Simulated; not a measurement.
# S on Pd(111): the work function

The potential energy of an electron, averaged over planes parallel to the surface, for a clean slab of Pd(111) and one with S on its upper face (PBE). Zero is each slab's Fermi level.

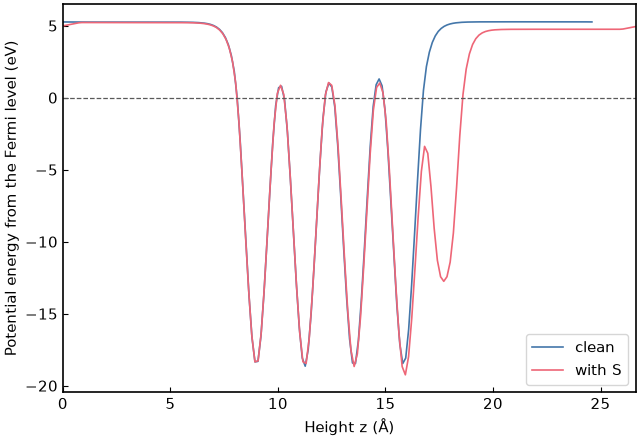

There is one S atom to 6.6 Å² of surface. S lowers the work function of the covered face from 5.27 to 4.75 eV; the bare lower face of the same slab stays at 5.22 eV. A drop means that the layer carries a dipole with its positive end outwards, of 0.02 e Å for each adsorbate. The slopes at the cell's edges are the counter-step of the dipole correction.

Unless a measurement is named, the values are calculated.

What the underlying runs cost (relaxation of atoms, PBE, k-mesh 12×12×1, cutoff 420 eV), all on 4 threads of Intel Xeon 6975P-C (Granite Rapids), shared host:

| formula | atoms | wall time |
| --- | --- | --- |
| Pd | 4 | 5 s |
| Pd4S | 5 | 7.6 s |
